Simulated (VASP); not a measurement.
## ZnO (P6_3mc) under biaxial strain in the (0001) plane

How do the elastic response and the band edges of ZnO follow biaxial strain in the (0001) plane?

Main program and level: VASP 6.6.1; LDA; plane waves and PAW (Zn, O), in the first sound run; inputs show where later runs differ.

### 1. The starting structure

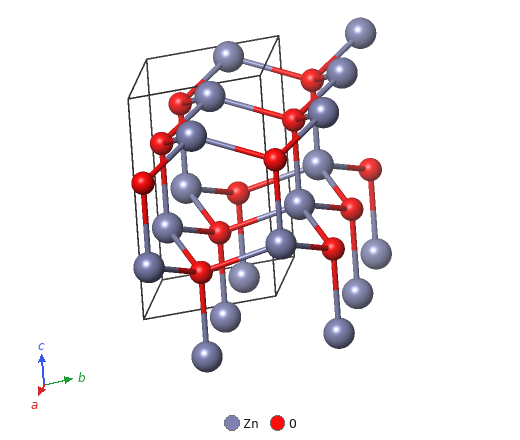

Start, viewed slightly off an axis; zinc blue, oxygen red. 3×2×1 cells are drawn. Some periodic images of atoms are drawn too.

Structure file:

```cif
data_structure
_symmetry_space_group_name_H-M 'P 1'
_symmetry_Int_Tables_number 1
_cell_length_a 3.2500
_cell_length_b 3.2500
_cell_length_c 5.2070
_cell_angle_alpha 90.000
_cell_angle_beta 90.000
_cell_angle_gamma 120.000
_cell_volume 47.63
loop_
_atom_site_label
_atom_site_type_symbol
_atom_site_fract_x
_atom_site_fract_y
_atom_site_fract_z
_atom_site_occupancy
Zn1 Zn 0.33333 0.66667 0.00000 1
Zn2 Zn 0.66667 0.33333 0.50000 1
O3 O 0.33333 0.66667 0.38200 1
O4 O 0.66667 0.33333 0.88200 1
```

### 2. Relax the crystal, LDA

The series starts from the cell that this level prefers, so that zero strain is near zero stress.

This step took 2 runs in a row; the last is shown.

Level: LDA; plane waves and PAW (Zn, O).

The input, INCAR:

```
SYSTEM = ZnO
PREC = Accurate
ENCUT = 600
EDIFF = 1E-07
NELM = 120
ISMEAR = 0
SIGMA = 0.02
LREAL = .FALSE.
ALGO = Normal
GGA = CA
NBANDS = 24
LORBIT = 11
LWAVE = .FALSE.
LCHARG = .FALSE.
KPAR = 16
IBRION = 2
NSW = 40
ISIF = 3
EDIFFG = -0.005
POTIM = 0.4
```

The input, POSCAR:

```
ZnO
1.0
    3.1937681791      0.0000000000      0.0000000000
   -1.5968840896      2.7658843766      0.0000000000
    0.0000000000      0.0000000000      5.1629486157
Zn O
2 2
Direct
    0.3333333333      0.6666666667      0.0017854341
    0.6666666667      0.3333333333      0.5017854341
    0.3333333333      0.6666666667      0.3802145659
    0.6666666667      0.3333333333      0.8802145659
```

The input, KPOINTS:

```
Automatic mesh
0
Gamma
11 11 6
0 0 0
```

Potentials, in the order of the species: Zn and O (LDA family, release 64).

On the command line:

```sh
$ mpirun -np 16 vasp_std
```

Output:

```text
[banner, memory and clock lines left out]
running   16 mpi-ranks, on    1 nodes
[...]
|                                                                             |
|           W    W    AA    RRRRR   N    N  II  N    N   GGGG   !!!           |
|           W    W   A  A   R    R  NN   N  II  NN   N  G    G  !!!           |
|           W    W  A    A  R    R  N N  N  II  N N  N  G       !!!           |
|           W WW W  AAAAAA  RRRRR   N  N N  II  N  N N  G  GGG   !            |
|           WW  WW  A    A  R   R   N   NN  II  N   NN  G    G                |
|           W    W  A    A  R    R  N    N  II  N    N   GGGG   !!!           |
|                                                                             |
|     For optimal performance we recommend to set                             |
|       NCORE = 2 up to number-of-cores-per-socket                            |
|     NCORE specifies how many cores store one orbital (NPAR=cpu/NCORE).      |
|     This setting can greatly improve the performance of VASP for DFT.       |
[...]
|     Unfortunately you need to use the default for GW and RPA                |
|     calculations (for HF NCORE is supported but not extensively tested      |
|     yet).                                                                   |
|                                                                             |

 LDA part: xc-table for (Slater(with rela. corr.)+CA(PZ))
 , standard interpolation
 POSCAR, INCAR and KPOINTS ok, starting setup
[...]
entering main loop
       N       E                     dE             d eps       ncg     rms          rms(c)
DAV:   1     0.300390068543E+03    0.30039E+03   -0.20316E+04  3112   0.244E+03
DAV:   2     0.551037513129E+01   -0.29488E+03   -0.27867E+03  3296   0.458E+02
DAV:   3    -0.237501584238E+02   -0.29261E+02   -0.29021E+02  3568   0.148E+02
DAV:   4    -0.242331361059E+02   -0.48298E+00   -0.48271E+00  3496   0.198E+01
[...]
DAV:  14    -0.211634089778E+02    0.22513E-05   -0.38093E-06  4192   0.214E-02    0.316E-03
DAV:  15    -0.211634089372E+02    0.40584E-07   -0.11240E-06  3216   0.879E-03    0.885E-04
DAV:  16    -0.211634089335E+02    0.37007E-08   -0.87156E-09  1680   0.105E-03
   1 F= -.21163409E+02 E0= -.21163409E+02  d E =-.211634E+02
[...]
reached required accuracy - stopping structural energy minimisation
```

Elapsed: 7 s, on 16 MPI ranks of Intel Xeon 6975P-C (Granite Rapids), shared host; peak memory 3.4 GiB; 93 s of CPU time.

The logs omit lines about the potential files and the build; timing stands in the text.

Parts of OUTCAR (step 2):

```text
  Total        0.0134870      0.0134870      0.0193806     -0.0000000      0.0000000     -0.0000000
  in kB        0.4737966      0.4737966      0.6808367     -0.0000000      0.0000000     -0.0000000
  external PRESSURE =       0.5428100 kB  Pullay stress =       0.0000000 kB

 POSITION                                       TOTAL-FORCE (eV/Angst)
 -----------------------------------------------------------------------------------
     -0.00000      1.84392      0.00922         0.000000      0.000000      0.000108
      1.59688      0.92196      2.59069         0.000000     -0.000000      0.000108
     -0.00000      1.84392      1.96303        -0.000000      0.000000     -0.000108
      1.59688      0.92196      4.54450        -0.000000      0.000000     -0.000108
 -----------------------------------------------------------------------------------
    total drift:                               -0.000000     -0.000000     -0.001111

  FREE ENERGIE OF THE ION-ELECTRON SYSTEM (eV)
  ---------------------------------------------------
  free  energy   TOTEN  =       -21.1634089335 eV

  energy  without entropy=      -21.1634089335  energy(sigma->0) =      -21.16340893

 reached required accuracy - stopping structural energy minimisation

[... 3 further parts left out ...]
[key lines of the parts left out:]
E-fermi :   1.4355
```

Numbers from this step:

| Quantity | Value |
| --- | --- |
| energy(sigma→0) of the program | -21.1634 eV |
| stress, compression positive | xx, yy, zz 0.05, 0.05, 0.07 GPa |
| volume | 45.607 Å³ |
| ionic steps | 1 |

### 3. Strain along the normal, LDA

One member in full: the plane is strained by -2 %, and the strain along the normal is moved by secant steps until the normal stress is under 0.012 GPa or five steps are spent; the atoms relax at each step.

This step took 3 runs, each at a new trial strain with the atoms of the one before; the last is shown.

Level: LDA; plane waves and PAW (Zn, O).

INCAR: that of step 2 with these lines changed.

```diff
@@ -14,7 +14,7 @@
 LCHARG = .FALSE.
-KPAR = 16
-IBRION = 2
-NSW = 40
-ISIF = 3
-EDIFFG = -0.005
-POTIM = 0.4
+KPAR = 4
+IBRION = 1
+NSW = 25
+ISIF = 2
+EDIFFG = -0.004
+POTIM = 0.3
```

The input, POSCAR:

```
ZnO
1.0
    3.1298928160      0.0000000000      0.0000000000
   -1.5649464080      2.7105666890      0.0000000000
    0.0000000000      0.0000000000      5.2696573990
Zn O
2 2
Direct
    0.3333333333      0.6666666667      0.0075348485
    0.6666666667      0.3333333333      0.5075348485
    0.3333333333      0.6666666667      0.3744651515
    0.6666666667      0.3333333333      0.8744651515
```

KPOINTS is that of step 2.

On the command line:

```sh
$ mpirun -np 4 vasp_std
```

Output:

```text
[banner, memory and clock lines left out]
running    4 mpi-ranks, on    1 nodes
[...]
LDA part: xc-table for (Slater(with rela. corr.)+CA(PZ))
 , standard interpolation
 POSCAR, INCAR and KPOINTS ok, starting setup
[...]
entering main loop
       N       E                     dE             d eps       ncg     rms          rms(c)
DAV:   1     0.302761854263E+03    0.30276E+03   -0.20324E+04  3088   0.246E+03
DAV:   2     0.558287871754E+01   -0.29718E+03   -0.28150E+03  3336   0.464E+02
DAV:   3    -0.237457691795E+02   -0.29329E+02   -0.29104E+02  3552   0.149E+02
DAV:   4    -0.242254685857E+02   -0.47970E+00   -0.47943E+00  3472   0.200E+01
[...]
DAV:  13    -0.211344446566E+02   -0.10949E-05   -0.39083E-06  4760   0.616E-02    0.116E-02
DAV:  14    -0.211344426204E+02    0.20363E-05   -0.35578E-06  4560   0.240E-02    0.287E-03
DAV:  15    -0.211344425899E+02    0.30424E-07   -0.78779E-07  3312   0.690E-03
   1 F= -.21134443E+02 E0= -.21134443E+02  d E =-.211344E+02
 BRION: g(F)=  0.136E-03 g(S)=  0.000E+00
[...]
DAV:   2    -0.211345454435E+02   -0.45833E-04   -0.48554E-04  3568   0.191E-01    0.213E-02
DAV:   3    -0.211345442368E+02    0.12067E-05   -0.20102E-06  3360   0.160E-02    0.131E-02
DAV:   4    -0.211345436927E+02    0.54410E-06   -0.16230E-06  3840   0.158E-02    0.107E-03
DAV:   5    -0.211345437294E+02   -0.36673E-07   -0.63539E-07  3048   0.614E-03
   2 F= -.21134544E+02 E0= -.21134544E+02  d E =-.101139E-03
 BRION: g(F)=  0.330E-04 g(S)=  0.000E+00 retain N=  1 mean eig= 1.97
 eig:   1.972
[...]
N       E                     dE             d eps       ncg     rms          rms(c)
DAV:   1    -0.211345345682E+02    0.91245E-05   -0.19605E-02  3072   0.104E+00    0.315E-02
DAV:   2    -0.211345779846E+02   -0.43416E-04   -0.46004E-04  3552   0.186E-01    0.205E-02
DAV:   3    -0.211345768746E+02    0.11100E-05   -0.18918E-06  3376   0.157E-02    0.126E-02
DAV:   4    -0.211345763695E+02    0.50510E-06   -0.15101E-06  3832   0.152E-02    0.103E-03
DAV:   5    -0.211345764042E+02   -0.34688E-07   -0.58885E-07  3056   0.584E-03
   3 F= -.21134576E+02 E0= -.21134576E+02  d E =-.326748E-04
 BRION: g(F)=  0.456E-08 g(S)=  0.000E+00 retain N=  1 mean eig= 1.99
 eig:   1.995
 reached required accuracy - stopping structural energy minimisation
```

The job ended after 26 s (4 MPI ranks; peak memory 0.81 GiB; 89 s of CPU time).

Parts of OUTCAR (step 3):

```text
  Total        1.3213492      1.3213492      0.0004738      0.0000000      0.0000000      0.0000000
  in kB       47.3539538     47.3539538      0.0169812      0.0000000      0.0000000      0.0000000
  external PRESSURE =      31.5749629 kB  Pullay stress =       0.0000000 kB

 POSITION                                       TOTAL-FORCE (eV/Angst)
 -----------------------------------------------------------------------------------
     -0.00000      1.80704      0.03775         0.000000     -0.000000     -0.000198
      1.56495      0.90352      2.67258         0.000000      0.000000     -0.000198
     -0.00000      1.80704      1.97526        -0.000000      0.000000      0.000198
      1.56495      0.90352      4.61009        -0.000000      0.000000      0.000198
 -----------------------------------------------------------------------------------
    total drift:                               -0.000000     -0.000000      0.001359

  FREE ENERGIE OF THE ION-ELECTRON SYSTEM (eV)
  ---------------------------------------------------
  free  energy   TOTEN  =       -21.1345764042 eV

  energy  without entropy=      -21.1345764042  energy(sigma->0) =      -21.13457640

[... 2 parts as in an earlier step ...]

[... 2 further parts left out ...]
[key lines of the parts left out:]
E-fermi :   1.5882
```

This run gave:

* energy(sigma→0) of the program: -21.1346 eV
* stress, compression positive: xx, yy, zz 4.74, 4.74, 0.00 GPa
* ionic steps: 3

### 4. Band edges, HSE06

Short lines in KPOINTS_OPT sample the zone centre along and across the axis, for masses, and the other valleys.

Level: HSE06; plane waves and PAW (Zn, O).

The input, INCAR:

```
SYSTEM = ZnO
PREC = Accurate
ENCUT = 600
EDIFF = 1E-06
NELM = 100
ISMEAR = 0
SIGMA = 0.02
LREAL = .FALSE.
ALGO = Normal
LHFCALC = .TRUE.
AEXX = 0.25
GGA = PE
HFSCREEN = 0.2
LASPH = .TRUE.
NBANDS = 23
PRECFOCK = Fast
LWAVE = .FALSE.
LCHARG = .FALSE.
KPAR = 4
```

The input, POSCAR:

```
ZnO
1.0
    3.1298928160      0.0000000000      0.0000000000
   -1.5649464080      2.7105666890      0.0000000000
    0.0000000000      0.0000000000      5.2696573990
Zn O
2 2
Direct
    0.3333333333      0.6666666667      0.0071639885
    0.6666666667      0.3333333333      0.5071639885
    0.3333333333      0.6666666667      0.3748360115
    0.6666666667      0.3333333333      0.8748360115
```

The input, KPOINTS:

```
Automatic mesh
0
Gamma
6 6 3
0 0 0
```

The input, KPOINTS_OPT:

```
Line mode
6
Line-mode
Reciprocal
  0.00000000   0.00000000   0.00000000
  0.00000000   0.00000000   0.04193460

  0.00000000   0.00000000   0.00000000
 -0.02490690   0.01245345   0.00000000

  0.50000000   0.00000000   0.00000000
  0.50000000   0.00000000   0.50000000

  0.33333333   0.33333333   0.00000000
  0.33333333   0.33333333   0.50000000
```

On the command line:

```sh
$ mpirun -np 4 vasp_std
```

Output:

```text
[banner, memory and clock lines left out]
running    4 mpi-ranks, on    1 nodes
[...]
|                                                                             |
|               ----> ADVICE to this user running VASP <----                  |
|                                                                             |
|     You enforced a specific xc type in the INCAR file but a different       |
|     [... a line on the potential file left out ...]
|     I HOPE YOU KNOW WHAT YOU ARE DOING!                                     |
|                                                                             |

 LDA part: xc-table for (Slater+PW92), standard interpolation
 found WAVECAR, reading the header
 POSCAR, INCAR and KPOINTS ok, starting setup
[...]
reading WAVECAR
 the WAVECAR file was read successfully
 initial charge from wavefunction
 entering main loop
       N       E                     dE             d eps       ncg     rms          rms(c)
DAV:   1    -0.227625080096E+02   -0.22763E+02   -0.28263E+00   742   0.499E+01    0.368E+00
DAV:   2    -0.226375333022E+02    0.12497E+00   -0.87401E-01   837   0.175E+01    0.114E+00
DAV:   3    -0.226339369218E+02    0.35964E-02   -0.11189E-01   889   0.549E+00    0.553E-01
DAV:   4    -0.226345317883E+02   -0.59487E-03   -0.76100E-03   812   0.763E-01    0.317E-01
[...]
DAV:   9    -0.226335459007E+02    0.53214E-05   -0.39324E-06   742   0.237E-02    0.204E-02
DAV:  10    -0.226335441742E+02    0.17265E-05   -0.10370E-06   476   0.114E-02    0.120E-02
DAV:  11    -0.226335436867E+02    0.48749E-06   -0.62712E-07   378   0.838E-03
   1 F= -.22633544E+02 E0= -.22633544E+02  d E =-.641482E-17
 Start KPOINTS_OPT (optional k-point list driver)
k-point batch [1-14\24]
       N       E                     dE             ncg
DAV:   1     0.245995359358E+04   -0.12611E+04      644
DAV:   2    -0.225251375489E+04   -0.47125E+04      693
DAV:   3    -0.277023539260E+04   -0.51772E+03      721
DAV:   4    -0.278499678200E+04   -0.14761E+02      770
DAV:   5    -0.278514579744E+04   -0.14902E+00      819
DAV:   6    -0.278514725644E+04   -0.14590E-02      777
DAV:   7    -0.278514727598E+04   -0.19534E-04      770
DAV:   8    -0.278514727632E+04   -0.33837E-06      518
k-point batch [15-24\24]
       N       E                     dE             ncg
DAV:   1     0.482747360857E+04   -0.14456E+05      460
DAV:   2     0.153099226085E+04   -0.32965E+04      474
DAV:   3     0.116030789120E+04   -0.37068E+03      544
DAV:   4     0.114803172623E+04   -0.12276E+02      530
DAV:   5     0.114789555953E+04   -0.13617E+00      565
DAV:   6     0.114789408212E+04   -0.14774E-02      530
DAV:   7     0.114789406192E+04   -0.20197E-04      502
DAV:   8     0.114789406155E+04   -0.37437E-06      363
```

The job ended after 9.7 min (4 MPI ranks; peak memory 1.3 GiB).

(Continued in part 2 of 2.)

[Lines on the potential files, build, host, timing and source positions are cut from VASP's logs without a mark.]

[Logs are printed without paths, hosts, clocks, repeated set-up lines and the standing remarks that a program may print on its own settings, such as how far it seeks lower states.]

[Hosts, paths, dates, database ids (printed as entryN), source tags and the programs' standing remarks are cut or masked in the printed files.]

[In band tables of VASP the shares of atoms and orbitals are scaled to a sum of 1 inside the atoms' spheres.]
